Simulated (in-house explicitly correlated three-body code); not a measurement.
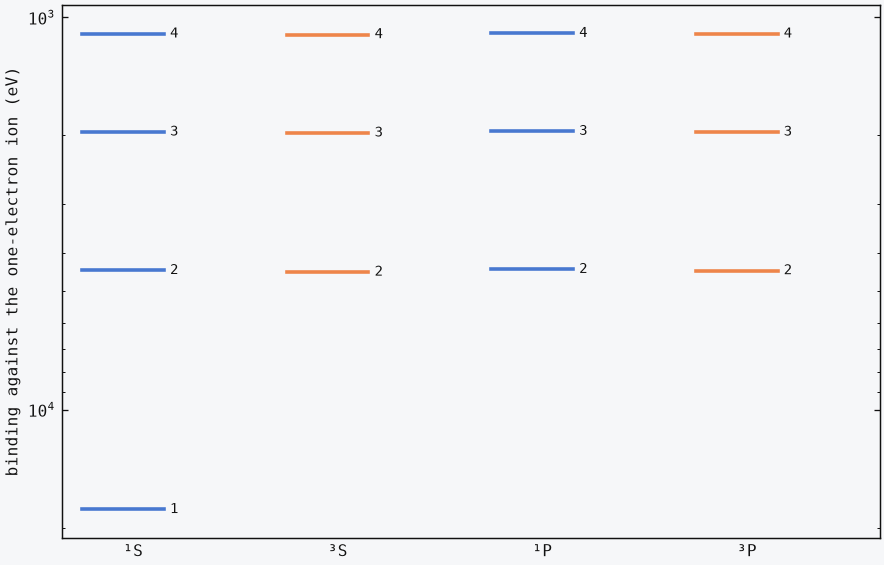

Two electrons around a point charge Z = 36.965. Computed variationally in 260 exponentially correlated functions with an in-house code, non-relativistic, converged to about 10⁻⁸ of the energy. The plot shows the bound S and P states that converged, by term and principal number n, on a logarithmic scale of binding.

How do singlets and triplets lie?

The ground state is bound by 17.97 keV. The n = 2 states drawn run, from the deepest, 2 ³S (4460 eV), 2 ³P (4423 eV), 2 ¹S (4418 eV), 2 ¹P (4391 eV). Exchange puts 2 ³S below 2 ¹S by 42.3 eV and 2 ³P below 2 ¹P by 32.1 eV. Quantum defects n − (Z − 1)/√(2 E(binding)): 2 ³S 0.014, 2 ³P 0.005, 2 ¹S 0.004, 2 ¹P −0.002.

The calculation behind this took 70 s (wall time) on one thread of Arm Neoverse N1. The host was shared with other jobs.
